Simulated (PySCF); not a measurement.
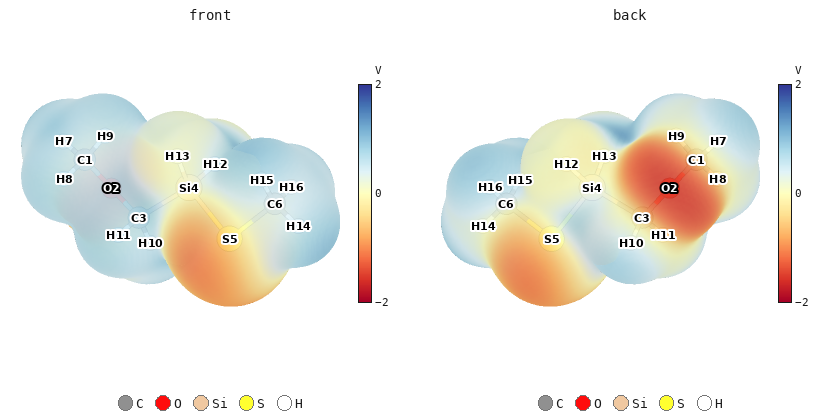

*C3H10OSSi (SMILES COC[SiH2]SC). The electrostatic potential painted on the density surface at 0.002 e/bohr³, seen from the front and from behind; red is negative and blue positive.*

Geometry: GFN2-xTB.

Computed with PBE0/pcSseg-1, SCF density, gas phase, non-relativistic in PySCF.

```yaml
atoms:
  - { symbol: C, position_ang: [-2.9074, 0.1278, 0.2402] }
  - { symbol: O, position_ang: [-2.1869, -1.0321, -0.0678] }
  - { symbol: C, position_ang: [-0.9744, -1.1617, 0.6531] }
  - { symbol: Si, position_ang: [0.3824, 0.0008, -0.0043] }
  - { symbol: S, position_ang: [2.1726, -0.5205, 1.0480] }
  - { symbol: C, position_ang: [3.3162, 0.6594, 0.2686] }
  - { symbol: H, position_ang: [-3.8499, 0.0579, -0.2996] }
  - { symbol: H, position_ang: [-3.1091, 0.1951, 1.3168] }
  - { symbol: H, position_ang: [-2.3756, 1.0334, -0.0733] }
  - { symbol: H, position_ang: [-0.6725, -2.2023, 0.5146] }
  - { symbol: H, position_ang: [-1.1601, -1.0166, 1.7260] }
  - { symbol: H, position_ang: [0.5848, -0.1964, -1.4384] }
  - { symbol: H, position_ang: [0.1401, 1.4227, 0.2619] }
  - { symbol: H, position_ang: [4.2875, 0.5086, 0.7262] }
  - { symbol: H, position_ang: [2.9741, 1.6732, 0.4475] }
  - { symbol: H, position_ang: [3.3706, 0.4596, -0.7960] }
```

### Where is the surface potential most negative and most positive?

The most negative region (about −1.5 V) lies over O2, the most positive (about +1.1 V) over Si4. O2 is a likely acceptor of a hydrogen bond.

Cost: the PBE0/pcSseg-1 NMR shielding run behind this (16 atoms in its input) took 50 s of wall time on one thread of Arm Neoverse N1, with a peak memory of 0.77 GiB. The host was shared with other jobs, which can slow a run.
